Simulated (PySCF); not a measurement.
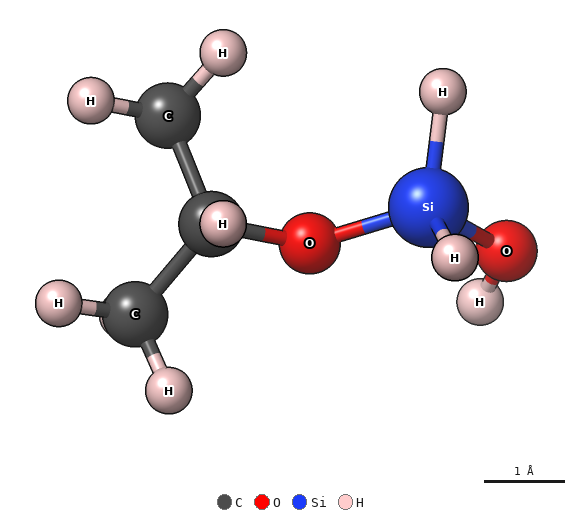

This is the input geometry for a relaxation of C₃H₁₀O₂Si. Style: ball-and-stick. Shown face on.

The start comes from GFN2-xTB.

All numbers below come from PBE0-D3(BJ)/def2-SVP geometry optimisation, gas phase in PySCF.

```xyz
16

C    -1.4639   -1.3133   -0.2272
C    -0.6660   -0.1091    0.2659
C    -1.2494    1.1997   -0.2591
O     0.6591   -0.2528   -0.1713
Si    2.0194    0.3160    0.5044
O     3.1987   -0.1518   -0.5005
H    -1.4586   -1.3383   -1.3142
H    -2.4903   -1.2528    0.1238
H    -1.0158   -2.2314    0.1446
H    -0.6818   -0.0910    1.3652
H    -0.6684    2.0387    0.1145
H    -1.2112    1.2074   -1.3455
H    -2.2813    1.3094    0.0626
H     2.0768    1.7742    0.5567
H     2.2088   -0.2797    1.8288
H     3.0162   -0.8163   -1.1601
```

Where does the relaxation end?

Answer. The atom that moves furthest after the best rigid fit is H16 (1.18 Å). Largest moves by element: H 1.18 Å, O 0.40 Å, Si 0.33 Å, C 0.31 Å. Among the contacts that change: O4–Si5 1.622 → 1.658 Å, Si5–O6 1.618 → 1.654 Å, Si5–H15 1.465 → 1.499 Å, Si5–H14 1.460 → 1.485 Å. Among the angles between lasting bonds that change: O4–Si5–O6 104.5° → 109.4°, O4–Si5–H15 110.0° → 106.8°, Si5–O6–H16 119.4° → 116.5°. Among other motions, groups turn about O4–Si5 by about 40°, Si5–O6 by about 40°. After 11 geometry steps the energy has fallen by 14.7 kJ/mol. Largest force component: 1.2 eV/Å at the start, 0.017 eV/Å at the end.

The structure at the end:

```xyz
16

C    -1.4269   -1.2905   -0.4182
C    -0.6462   -0.1394    0.1854
C    -1.3552    1.1948    0.0271
O     0.6202   -0.0952   -0.4432
Si    2.0391    0.4645    0.2062
O     3.2911   -0.4885   -0.3050
H    -1.5721   -1.1238   -1.4966
H    -2.4135   -1.3920    0.0580
H    -0.8777   -2.2346   -0.2901
H    -0.5079   -0.3361    1.2685
H    -0.7777    2.0060    0.4971
H    -1.4735    1.4349   -1.0409
H    -2.3515    1.1729    0.4940
H     2.3841    1.8268   -0.2739
H     1.8708    0.4452    1.6959
H     3.1892   -1.4359   -0.1757
```

After the run, drawn alike:

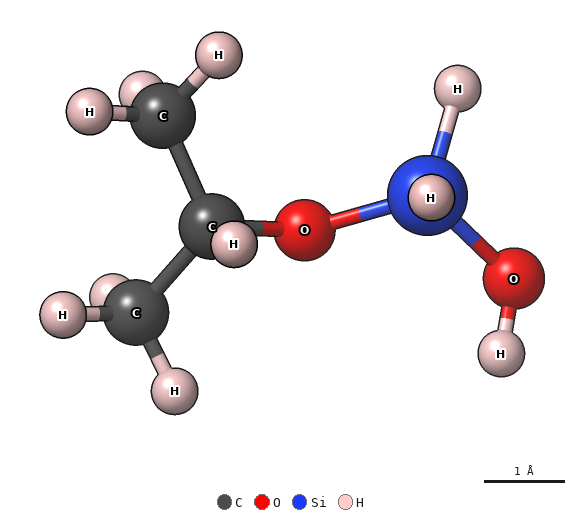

Timing: the PBE0-D3(BJ)/def2-SVP geometry optimisation behind this (16 atoms in its input) needed 79 s of wall time on one thread (processor not recorded).
